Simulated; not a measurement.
**I on Au(110): change of the work function**

How does I on the top site change the work function of Au(110) as the layer fills?

Method: plane-wave DFT, PBE, built-in PAW.

## 1. Starting point

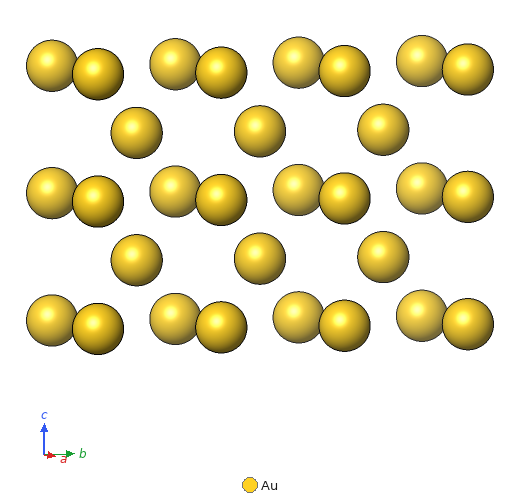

Start, viewed from the side, with the c axis up; gold yellow. 1×3×1 cells are drawn. Some periodic images of atoms are drawn too.

The cell holds 5 atoms: 5 Au. Cell: a = 4.080 Å, b = 2.885 Å, c = 23.770 Å, α = 90.0°, β = 90.0°, γ = 90.0°. Vacuum lies along c.

As a file:

```cif
data_structure
_symmetry_space_group_name_H-M 'P 1'
_symmetry_Int_Tables_number 1
_cell_length_a 4.0800
_cell_length_b 2.8850
_cell_length_c 23.7700
_cell_angle_alpha 90.000
_cell_angle_beta 90.000
_cell_angle_gamma 90.000
_cell_volume 279.79
loop_
_atom_site_label
_atom_site_type_symbol
_atom_site_fract_x
_atom_site_fract_y
_atom_site_fract_z
_atom_site_occupancy
Au1 Au 0.00000 0.00000 0.37863 1
Au2 Au 0.50000 0.50000 0.43931 1
Au3 Au 0.00000 0.00000 0.50000 1
Au4 Au 0.50000 0.50000 0.56069 1
Au5 Au 0.00000 0.00000 0.62137 1
```

## 2. The clean slab

The bare slab comes first, as the zero from which every change is counted. The two lowest layers are held at bulk places and the upper ones relax. The dipole correction removes the false field that a one-sided slab makes across the periodic vacuum, so each face gets a flat vacuum level of its own.

Contents of input.yaml:

```yaml
crystal:
  lattice:
    - [4.08, 0.0, 0.0]
    - [0.0, 2.8849956672, 0.0]
    - [0.0, 0.0, 23.7699913345]
  atoms:
    - { symbol: Au, position: [0.0, 0.0, 0.3786286614] }
    - { symbol: Au, position: [0.5, 0.5, 0.4393143307] }
    - { symbol: Au, position: [0.0, 0.0, 0.5] }
    - { symbol: Au, position: [0.5, 0.5, 0.5606856693] }
    - { symbol: Au, position: [0.0, 0.0, 0.6213713386] }
kpoints:
  mp_grid: { grid: [7, 10, 1] }
hamiltonian:
  xc: pbe
scf:
  occupations: { method: fermi_dirac, width: 0.1 }
  convergence: { dr2_threshold: 1.0e-08 }
efield:
  axis: 3
  dipole_correction: true
  ramp_position: 0.97
  ramp_width: 0.06
relax:
  f_tol: 0.02
  max_steps: 60
  constraints: [{ sites: [0, 1] }]
output:
  write_potential: true
  write_density: true
  volumetric_format: npy
```

Started as:

```console
$ dft run input.yaml --threads 4 --pin off --max-ram 12288MiB --backend cpu --events-out ev --progress --plain --runs-dir out
```

Numbers of over 12 decimals in the logs are rounded to 6 here.

The log of the run:

```text
Engine: dft, aarch64-unknown-linux-gnu
Pseudopotentials: kind: paw
Pseudopotential: Au, paw, valence charge 19, recommended cutoff 420 eV (normal), Au.paw
Functional definition: PBE
  parameter kappa = 0.804
  parameter beta = 0.066725
  exchange = pbe_x(kappa = kappa, mu = beta*pi^2/3)
  correlation = pbe_c(beta = beta)
Crystal: 5 atoms, lattice volume = 279.791 Å³
Basis set: ecut = 420 eV, 5463 PW (Γ), exchange–correlation on 60×40×320 points (8 copies of the dense FFT grid, shifted against one another)
Bands: 57, of which v1, the nominal top of the filled ones, is band 48 counted from 1 (47 counted from 0)
Symmetry: 4 space group operations
k-points: 24 of 70
Non-local potential: Au, projectors of the file, l = 0: 3, l = 1: 2, l = 2: 2, l = 3: 1
PAW form: soft (Blöchl's): semilocal exchange-correlation on the pseudo side does not see the compensation charge
PAW one-centre angular grid: Au, 590 points (default); XC on 64 Gauss nodes
Initial density: superposition of atomic densities (neutral atoms: chi_scale 0, normalization atom), corrected by the library's trained network
Initial wavefunctions: pseudopotential atomic-orbital guess
Functional: x = pbe(κ = 0.804, μ = 0.219515), c = pbe(β = 0.066725)
SCF iter   1: F=—  HF=-65745.242347 eV  |F-HF|=—  |Δ(HF+E_count)|=         —  Δρ=2.20e-3  dr2=1.01e-1  ethr=1.77e-3  p=0.000 e·Å  D=4.73e-14 V/Å  ΔV_dip=-0.00 eV  dr2_dipole=4.62e-8  V_vac-E_F(+/−)=4.69/4.69 eV  ⟨swp⟩=8.5  Hψ=5885  notcnv=0  defer=17
efield: sawtooth ramp at fractional position 0.9700 (set: `efield.ramp_position`, or a place that a band, a saddle search or an elastic batch's reference lends), width 0.0600; the density the first Hamiltonian is built on has a dipole p = 0.000 e·Å; the dipole correction subtracts the counter field D = 4.73e-14 V/Å, which shifts the + side's vacuum level by -0.00 eV against the − side's; the planar-averaged density in the ramp window peaks in size at 5.0e-6 e/Å³
preconditioner: auto → LDOS  [metal: Δε(μ)=0.060 eV  Ē_g=8.421 eV  σ=0.100 eV  W_gap=0.15  n_scr=52 (ndim 8)  ℏωp=16.5 eV  f_vac=0.631  D(μ)=1.71/eV (n_scr^D=6)  β→1.0]
SCF iter   2: F=—  HF=-65745.252302 eV  |F-HF|=—  |Δ(HF+E_count)|=   9.96e-3  Δρ=2.29e-3  dr2=4.74e-2  ethr=1.06e-4  p=-0.000 e·Å  D=-2.97e-5 V/Å  ΔV_dip=0.00 eV  dr2_dipole=9.20e-8  V_vac-E_F(+/−)=5.08/5.08 eV  ⟨swp⟩=2.6  Hψ=2728  notcnv=0  defer=55
SCF iter   3: F=—  HF=-65745.243536 eV  |F-HF|=—  |Δ(HF+E_count)|=   8.77e-3  Δρ=3.53e-4  dr2=2.35e-4  ethr=4.99e-5  p=-0.000 e·Å  D=-1.08e-5 V/Å  ΔV_dip=0.00 eV  dr2_dipole=1.53e-8  V_vac-E_F(+/−)=5.00/5.00 eV  ⟨swp⟩=2.0  Hψ=2070  notcnv=0  defer=55
SCF iter   4: F=—  HF=-65745.243530 eV  |F-HF|=—  |Δ(HF+E_count)|=   5.59e-6  Δρ=1.24e-4  dr2=4.41e-5  ethr=2.47e-7  p=-0.000 e·Å  D=-2.84e-6 V/Å  ΔV_dip=0.00 eV  dr2_dipole=1.33e-9  V_vac-E_F(+/−)=5.01/5.01 eV  ⟨swp⟩=3.5  Hψ=2949  notcnv=0  defer=55
SCF iter   5: F=—  HF=-65745.243545 eV  |F-HF|=—  |Δ(HF+E_count)|=   1.44e-5  Δρ=3.32e-5  dr2=3.75e-6  ethr=4.64e-8  p=-0.000 e·Å  D=-2.44e-7 V/Å  ΔV_dip=0.00 eV  dr2_dipole=5.65e-11  V_vac-E_F(+/−)=5.01/5.01 eV  ⟨swp⟩=2.0  Hψ=1975  notcnv=0  defer=55
SCF iter   6: F=—  HF=-65745.243573 eV  |F-HF|=—  |Δ(HF+E_count)|=   2.80e-5  Δρ=9.32e-6  dr2=2.35e-7  ethr=3.95e-9  p=-0.000 e·Å  D=-7.64e-8 V/Å  ΔV_dip=0.00 eV  dr2_dipole=8.48e-12  V_vac-E_F(+/−)=5.01/5.01 eV  ⟨swp⟩=2.3  Hψ=2263  notcnv=0  defer=54
SCF iter   7: F=—  HF=-65745.243573 eV  |F-HF|=—  |Δ(HF+E_count)|=   3.52e-7  Δρ=3.52e-6  dr2=6.05e-8  ethr=2.47e-10  p=-0.000 e·Å  D=-2.02e-9 V/Å  ΔV_dip=0.00 eV  dr2_dipole=1.40e-13  V_vac-E_F(+/−)=5.01/5.01 eV  ⟨swp⟩=3.1  Hψ=2646  notcnv=0  defer=54
SCF iter   8: F=-65745.243573 eV  HF=-65745.243573 eV  |F-HF|=2.29e-8  |Δ(HF+E_count)|=   8.99e-9  Δρ=8.33e-7  dr2=1.68e-9  ethr=1.05e-11  p=-0.000 e·Å  D=-5.68e-9 V/Å  ΔV_dip=0.00 eV  dr2_dipole=3.27e-14  V_vac-E_F(+/−)=5.01/5.01 eV  ⟨swp⟩=8.2  Hψ=9797  notcnv=0
SCF 1 converged in 8 iterations: F = -65745.243573 eV  dr2 = 1.68e-9
  greatest PAW one-centre occupation: 1.000 electrons in one spin orbital (limit 2), on the Au atom at site 1 (counted from 0), in its partial waves of l = 0
relax step   1: F+E_penalty+E_count = -65745.24357306 eV  Δ(F+E_penalty+E_count) = +0.000e0 eV  max|allowed force component| = 7.127e-1 eV/Å  Δτ_max = 0.0000 Å  (8 SCF iters, accepted)
Initial density: handed on by an earlier stage of this run
Initial wavefunctions: those handed on with the density
iter 1 solved again at ethr=7.04e-5 eV; its pass at ethr=3.10e-3 eV (dr2=6.69e-2 eV) is discarded
SCF iter   1: F=—  HF=-65745.333863 eV  |F-HF|=—  |Δ(HF+E_count)|=         —  Δρ=4.79e-3  dr2=6.70e-2  ethr=7.04e-5  p=0.000 e·Å  D=1.40e-6 V/Å  ΔV_dip=-0.00 eV  dr2_dipole=3.83e-3  V_vac-E_F(+/−)=5.04/5.04 eV  ⟨swp⟩=1.9  Hψ=5565  notcnv=0  defer=54
efield: sawtooth ramp at fractional position 0.9700 (set: `efield.ramp_position`, or a place that a band, a saddle search or an elastic batch's reference lends), width 0.0600; the density the first Hamiltonian is built on has a dipole p = 0.000 e·Å; the dipole correction subtracts the counter field D = 1.40e-6 V/Å, which shifts the + side's vacuum level by -0.00 eV against the − side's; the planar-averaged density in the ramp window peaks in size at 3.7e-6 e/Å³
preconditioner: auto → LDOS  [metal: Δε(μ)=0.143 eV  Ē_g=8.448 eV  σ=0.100 eV  W_gap=0.31  n_scr=52 (ndim 8)  ℏωp=16.5 eV  f_vac=0.627  D(μ)=1.65/eV (n_scr^D=6)  β→1.0]
SCF iter   2: F=—  HF=-65745.336024 eV  |F-HF|=—  |Δ(HF+E_count)|=   2.16e-3  Δρ=3.09e-3  dr2=7.97e-2  ethr=7.04e-5  p=0.006 e·Å  D=4.05e-3 V/Å  ΔV_dip=-0.10 eV  dr2_dipole=9.17e-3  V_vac-E_F(+/−)=4.90/5.00 eV  ⟨swp⟩=2.1  Hψ=2467  notcnv=0  defer=54
SCF iter   3: F=—  HF=-65745.319582 eV  |F-HF|=—  |Δ(HF+E_count)|=   1.64e-2  Δρ=6.29e-4  dr2=1.22e-3  ethr=7.04e-5  p=0.000 e·Å  D=1.75e-5 V/Å  ΔV_dip=-0.00 eV  dr2_dipole=4.68e-5  V_vac-E_F(+/−)=5.01/5.01 eV  ⟨swp⟩=2.1  Hψ=2129  notcnv=0  defer=54
SCF iter   4: F=—  HF=-65745.319395 eV  |F-HF|=—  |Δ(HF+E_count)|=   1.87e-4  Δρ=2.40e-4  dr2=2.26e-4  ethr=1.28e-6  p=0.000 e·Å  D=2.10e-4 V/Å  ΔV_dip=-0.00 eV  dr2_dipole=5.38e-6  V_vac-E_F(+/−)=4.99/5.00 eV  ⟨swp⟩=3.0  Hψ=2765  notcnv=0  defer=54
SCF iter   5: F=—  HF=-65745.319344 eV  |F-HF|=—  |Δ(HF+E_count)|=   5.11e-5  Δρ=7.34e-5  dr2=2.07e-5  ethr=2.38e-7  p=0.000 e·Å  D=6.97e-5 V/Å  ΔV_dip=-0.00 eV  dr2_dipole=1.16e-6  V_vac-E_F(+/−)=5.00/5.00 eV  ⟨swp⟩=2.0  Hψ=1946  notcnv=0  defer=54
[...]
SCF iter   2: F=—  HF=-65745.326582 eV  |F-HF|=—  |Δ(HF+E_count)|=   7.06e-4  Δρ=1.27e-3  dr2=1.19e-2  ethr=9.07e-6  p=0.005 e·Å  D=3.01e-3 V/Å  ΔV_dip=-0.07 eV  dr2_dipole=2.15e-3  V_vac-E_F(+/−)=4.94/5.01 eV  ⟨swp⟩=2.2  Hψ=2654  notcnv=0  defer=57
SCF iter   3: F=—  HF=-65745.324175 eV  |F-HF|=—  |Δ(HF+E_count)|=   2.41e-3  Δρ=2.21e-4  dr2=2.03e-4  ethr=9.07e-6  p=0.001 e·Å  D=5.97e-4 V/Å  ΔV_dip=-0.01 eV  dr2_dipole=3.32e-5  V_vac-E_F(+/−)=4.99/5.01 eV  ⟨swp⟩=2.0  Hψ=2128  notcnv=0  defer=57
SCF iter   4: F=—  HF=-65745.324152 eV  |F-HF|=—  |Δ(HF+E_count)|=   2.26e-5  Δρ=9.30e-5  dr2=4.28e-5  ethr=2.13e-7  p=0.001 e·Å  D=5.29e-4 V/Å  ΔV_dip=-0.01 eV  dr2_dipole=4.82e-6  V_vac-E_F(+/−)=4.99/5.00 eV  ⟨swp⟩=3.4  Hψ=2750  notcnv=0  defer=57
SCF iter   5: F=—  HF=-65745.324168 eV  |F-HF|=—  |Δ(HF+E_count)|=   1.57e-5  Δρ=3.19e-5  dr2=4.61e-6  ethr=4.50e-8  p=0.001 e·Å  D=4.33e-4 V/Å  ΔV_dip=-0.01 eV  dr2_dipole=7.37e-7  V_vac-E_F(+/−)=4.99/5.00 eV  ⟨swp⟩=2.0  Hψ=1904  notcnv=0  defer=57
SCF iter   6: F=—  HF=-65745.324202 eV  |F-HF|=—  |Δ(HF+E_count)|=   3.40e-5  Δρ=5.25e-6  dr2=1.64e-7  ethr=4.85e-9  p=0.001 e·Å  D=3.77e-4 V/Å  ΔV_dip=-0.01 eV  dr2_dipole=6.42e-9  V_vac-E_F(+/−)=5.00/5.00 eV  ⟨swp⟩=2.0  Hψ=2051  notcnv=0  defer=57
SCF iter   7: F=-65745.324202 eV  HF=-65745.324202 eV  |F-HF|=5.03e-8  |Δ(HF+E_count)|=   7.01e-8  Δρ=1.71e-6  dr2=8.09e-9  ethr=1.05e-11  p=0.001 e·Å  D=3.77e-4 V/Å  ΔV_dip=-0.01 eV  dr2_dipole=5.46e-10  V_vac-E_F(+/−)=5.00/5.00 eV  ⟨swp⟩=8.8  Hψ=10527  notcnv=0
SCF 3 converged in 7 iterations: F = -65745.324202 eV  dr2 = 8.09e-9
relax step   3: F+E_penalty+E_count = -65745.32420190 eV  Δ(F+E_penalty+E_count) = -4.853e-3 eV  max|allowed force component| = 2.953e-2 eV/Å  Δτ_max = 0.0500 Å  (7 SCF iters, accepted)
SCF iter   1: F=—  HF=-65745.324587 eV  |F-HF|=—  |Δ(HF+E_count)|=         —  Δρ=4.03e-4  dr2=5.17e-4  ethr=5.89e-6  p=0.001 e·Å  D=3.77e-4 V/Å  ΔV_dip=-0.01 eV  dr2_dipole=5.29e-5  V_vac-E_F(+/−)=5.00/5.01 eV  ⟨swp⟩=3.2  Hψ=3168  notcnv=0  defer=57
efield: sawtooth ramp at fractional position 0.9700 (set: `efield.ramp_position`, or a place that a band, a saddle search or an elastic batch's reference lends), width 0.0600; the density the first Hamiltonian is built on has a dipole p = 0.001 e·Å; the dipole correction subtracts the counter field D = 3.77e-4 V/Å, which shifts the + side's vacuum level by -0.01 eV against the − side's; the planar-averaged density in the ramp window peaks in size at 7.7e-6 e/Å³
preconditioner: auto → LDOS  [metal: Δε(μ)=0.211 eV  Ē_g=8.392 eV  σ=0.100 eV  W_gap=0.43  n_scr=52 (ndim 8)  ℏωp=16.5 eV  f_vac=0.624  D(μ)=1.63/eV (n_scr^D=6)  β→1.0]
SCF iter   2: F=—  HF=-65745.324624 eV  |F-HF|=—  |Δ(HF+E_count)|=   3.71e-5  Δρ=3.30e-4  dr2=7.19e-4  ethr=5.44e-7  p=0.002 e·Å  D=1.19e-3 V/Å  ΔV_dip=-0.03 eV  dr2_dipole=1.16e-4  V_vac-E_F(+/−)=4.98/5.01 eV  ⟨swp⟩=2.6  Hψ=2923  notcnv=0  defer=57
SCF iter   3: F=—  HF=-65745.324473 eV  |F-HF|=—  |Δ(HF+E_count)|=   1.52e-4  Δρ=6.71e-5  dr2=1.87e-5  ethr=5.44e-7  p=0.001 e·Å  D=4.76e-4 V/Å  ΔV_dip=-0.01 eV  dr2_dipole=7.72e-7  V_vac-E_F(+/−)=5.00/5.01 eV  ⟨swp⟩=2.0  Hψ=2190  notcnv=0  defer=57
SCF iter   4: F=—  HF=-65745.324481 eV  |F-HF|=—  |Δ(HF+E_count)|=   8.66e-6  Δρ=2.63e-5  dr2=2.72e-6  ethr=1.97e-8  p=0.001 e·Å  D=5.27e-4 V/Å  ΔV_dip=-0.01 eV  dr2_dipole=3.66e-8  V_vac-E_F(+/−)=4.99/5.01 eV  ⟨swp⟩=2.8  Hψ=2529  notcnv=0  defer=57
SCF iter   5: F=—  HF=-65745.324502 eV  |F-HF|=—  |Δ(HF+E_count)|=   2.06e-5  Δρ=6.76e-6  dr2=1.63e-7  ethr=2.86e-9  p=0.001 e·Å  D=5.12e-4 V/Å  ΔV_dip=-0.01 eV  dr2_dipole=1.26e-8  V_vac-E_F(+/−)=4.99/5.01 eV  ⟨swp⟩=2.1  Hψ=1977  notcnv=0  defer=57
SCF iter   6: F=—  HF=-65745.324502 eV  |F-HF|=—  |Δ(HF+E_count)|=   7.76e-9  Δρ=1.32e-6  dr2=1.02e-8  ethr=1.71e-10  p=0.001 e·Å  D=5.03e-4 V/Å  ΔV_dip=-0.01 eV  dr2_dipole=8.11e-10  V_vac-E_F(+/−)=4.99/5.01 eV  ⟨swp⟩=2.0  Hψ=2319  notcnv=0  defer=57
SCF iter   7: F=-65745.324502 eV  HF=-65745.324502 eV  |F-HF|=4.28e-9  |Δ(HF+E_count)|=   6.81e-9  Δρ=3.68e-7  dr2=3.89e-10  ethr=1.05e-11  p=0.001 e·Å  D=5.03e-4 V/Å  ΔV_dip=-0.01 eV  dr2_dipole=5.80e-14  V_vac-E_F(+/−)=4.99/5.01 eV  ⟨swp⟩=9.8  Hψ=9065  notcnv=0
SCF 4 converged in 7 iterations: F = -65745.324502 eV  dr2 = 3.89e-10
relax step   4: F+E_penalty+E_count = -65745.32450200 eV  Δ(F+E_penalty+E_count) = -3.001e-4 eV  max|allowed force component| = 2.393e-3 eV/Å  Δτ_max = 0.0142 Å  (7 SCF iters, accepted)
NSCF: frozen V_eff on 24 k-points
the band table was solved once a step of the walk had ended and its energy, with any forces and stress, was formed, with the checks that follow a solve (7534 applications of the Hamiltonian). They found nothing against the state; the energy, forces and stress were not computed again (output.eigenvalues in the input reference)
WARN: The output density's exchange-correlation potential varies sharply where the density is thin. Do not read a vacuum level from v_tot or v_xc, or from such a field of the output density. On a cell that repeats whose density bears no net charge and no dipole along the vacuum's axis use v_es (v_loc + v_h of the components); under efield.dipole_correction with no amplitude use v_es + v_field, which holds any externa [...]
SCF converged after 7 iterations
Free energy (F): -65745.324502 eV
Harris-Foulkes:  -65745.324502 eV  (|F-HF|=4.28e-9)
Internal energy: -65745.271840 eV  (E = F + TS)
E sigma→0 (E₀):  -65745.298171 eV
Entropy (-TS):   -0.052662 eV (-10.532 meV/atom)
Fermi energy:    2.730034 eV
Dipole field:    D = 0.000503 V/Å  (p = 0.000777 e·Å, saw-weighted, corrected)
Work function:   Φ+ = 4.9946 eV   Φ− = 5.0066 eV
Levels:          The Fermi level and band energies are counted from a zero that moves with the ramp; work functions are not
--- Per-component energies (eV) ---
  E_band       = -2684.778231
  E_kinetic    = 3020.743951
  E_local      = -138905.064595  (includes V_loc(G=0)·N_el)
  E_nonlocal   = 372.630086
  E_hartree    = 68003.824534
  E_xc         = -1135.975125
  E_vxc        = -1370.313983  (∫ρ·V_xc dr)
  E_paw        = -48534.927066  (= ΣΔE_a)
  E_vpaw       = -1810.424327  (= ΣTr[D̂ρ^β])
  E_aug_tail   = 0.007224  (compensation charges beyond the density's cutoff)
  E_efield     = 0.000000  (sawtooth field / dipole correction)
  E_vefield    = -0.004789  (∫n·V_field dr)
  E_ewald      = 51433.489151
  E_smearing   = -0.052662  (= −TS)
  E_closure    = 0.000000  (closes the sum)
  Σ components = -65745.324502   (vs F -65745.324502, Δ=0.00e0)
--- Forces (eV/Å), atoms counted from 1 ---
  atom   1  Au    -0.00000000     0.00000000     0.18655856
  atom   2  Au    -0.00000000    -0.00000000    -0.18787524
  atom   3  Au     0.00000000     0.00000000     0.00194427
  atom   4  Au     0.00000000     0.00000000    -0.00239306
  atom   5  Au     0.00000000    -0.00000000     0.00175297
  max |Σ_I F_I| component: 1.25e-5 eV/Å
--- Band table (eV; the first three rows and the last of 24) ---
  k-point 0: bands = [... 44 lower, 0.8018, 0.9628, 1.2044, 1.2939, 3.1271, 5.4980, 5.8614, 7.4091, ... 5 higher]
  k-point 1: bands = [... 44 lower, 0.7056, 0.9612, 1.1396, 1.3978, 3.3806, 6.0827, 6.0838, 7.6054, ... 5 higher]
  k-point 2: bands = [... 44 lower, 0.6437, 0.8886, 1.2110, 1.7069, 4.0386, 6.6441, 7.4765, 8.0798, ... 5 higher]
  k-point 23: bands = [... 44 lower, 1.1267, 3.3414, 3.5457, 5.5369, 5.6203, 6.2326, 6.3159, 6.6006, ... 5 higher]
--- Relaxed structure (4 steps of the walk, 4 accepted, 0 SCFs on fresh bases) ---
  F+E_penalty+E_count = -65745.32450200 eV   max|allowed force component| = 2.393e-3 eV/Å
  atoms:
    - { symbol: Au, position: [0.0, 0.0, 0.3786286614] }
    - { symbol: Au, position: [0.5, 0.500000, 0.439314] }
    - { symbol: Au, position: [0, 0, 0.504071] }
    - { symbol: Au, position: [0.5, 0.500000, 0.570835] }
    - { symbol: Au, position: [0, 0, 0.628253] }
```

Run time: 36 s. Hardware: 4 threads of Arm Neoverse V1, shared host; peak memory 0.74 GiB; 2.3 min of CPU time.

Relaxation path:

| step | energy less that of the first step (eV) | largest force component (eV/Å) |
| --- | --- | --- |
| 1 | 0.0000 | 0.7127 |
| 2 | -0.0758 | 0.0951 |
| 3 | -0.0806 | 0.0295 |
| 4 | -0.0809 | 0.0024 |

The run keeps the 4 symmetry operations that it works with, so distortions that break them were not tested.

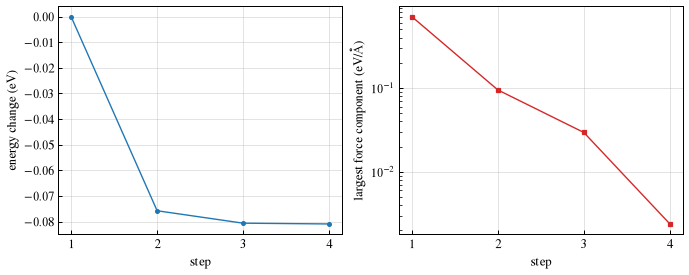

Energy and largest force along the relaxation.

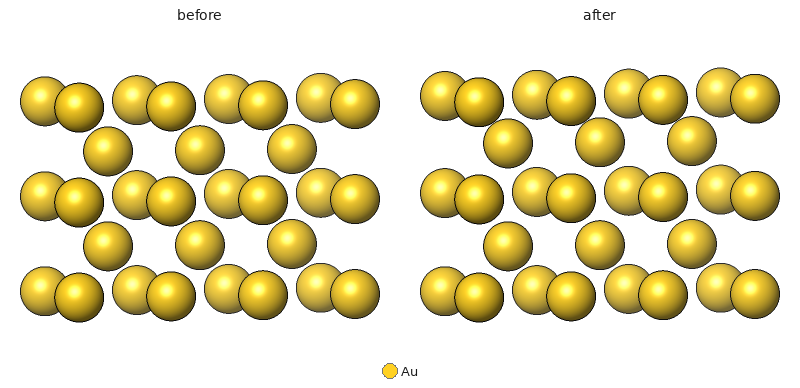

The structure before and after the relaxation, drawn at the same scale.

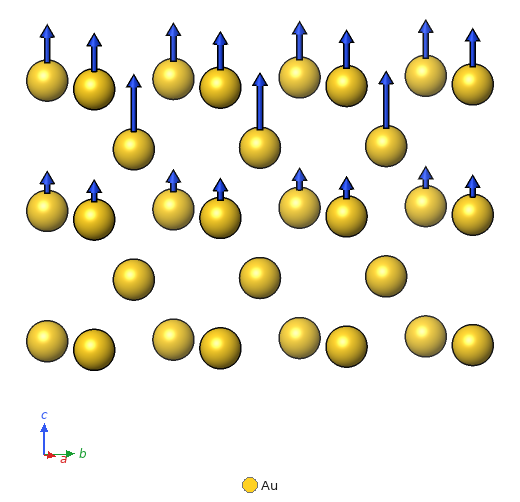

Displacements in the relaxation, exaggerated; the longest in the cell stands for 0.24 Å. 1×3×1 cells are drawn. Some periodic images of atoms are drawn too.

The atoms that moved most (Å):

| atom | dx | dy | dz | length |
| --- | --- | --- | --- | --- |
| Au4 | 0.000 | 0.000 | 0.241 | 0.241 |
| Au5 | 0.000 | 0.000 | 0.164 | 0.164 |
| Au3 | 0.000 | 0.000 | 0.097 | 0.097 |

Final coordinates:

```xyz
5
Lattice="4.0800 0.0000 0.0000 0.0000 2.8850 0.0000 0.0000 0.0000 23.7700" Properties=species:S:1:pos:R:3
Au    0.0000    0.0000    9.0000
Au    2.0400    1.4425   10.4425
Au    0.0000    0.0000   11.9818
Au    2.0400    1.4425   13.5687
Au    0.0000    0.0000   14.9336
```

This step gave:

- energy at zero smearing: -65745.2982 eV
- work function, upper face: 4.995 eV
- dipole along the normal: 7.77e-4 e·Å

Running mean over 1.442 Å of the planar mean; the ramp of the sawtooth is left out. Table of electron's electrostatic potential energy less the Fermi level by z:

| z (Å) | electron's electrostatic potential energy less the Fermi level (eV) |
| --- | --- |
| 3 | 5.01 |
| 4 | 5.01 |
| 5 | 5.01 |
| 6 | 4.99 |
| 7 | 4.74 |
| 8 | 0.740 |
| 9 | -6.98 |
| 10 | -8.25 |
| 11 | -7.71 |
| 12 | -7.77 |
| 13 | -7.39 |
| 14 | -8.87 |
| 15 | -7.03 |
| 16 | 1.25 |
| 17 | 4.77 |
| 18 | 4.98 |
| 19 | 4.99 |
| 20 | 4.99 |

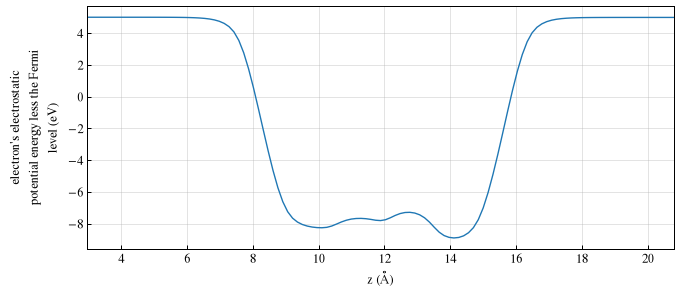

Electron's electrostatic potential energy less the Fermi level against z.

The relaxation took 4 steps and lowered the energy by 0.081 eV; the largest force on the free atoms ends at 0.0024 eV/Å.

The work function of the upper face is 4.99 eV.

[end of part 1 of 5]

[Logs are printed without paths, hosts, clocks, repeated set-up lines and the standing remarks that a program may print on its own settings, such as how far it seeks lower states.]

[Hosts, paths, dates, database ids (printed as entryN), source tags and the programs' standing remarks are cut or masked in the printed files.]

[Maps of the electrostatic potential energy from the program leave out the sawtooth potential of an applied field or a dipole correction, so their vacuum need not be flat; planar profiles and work functions include it.]
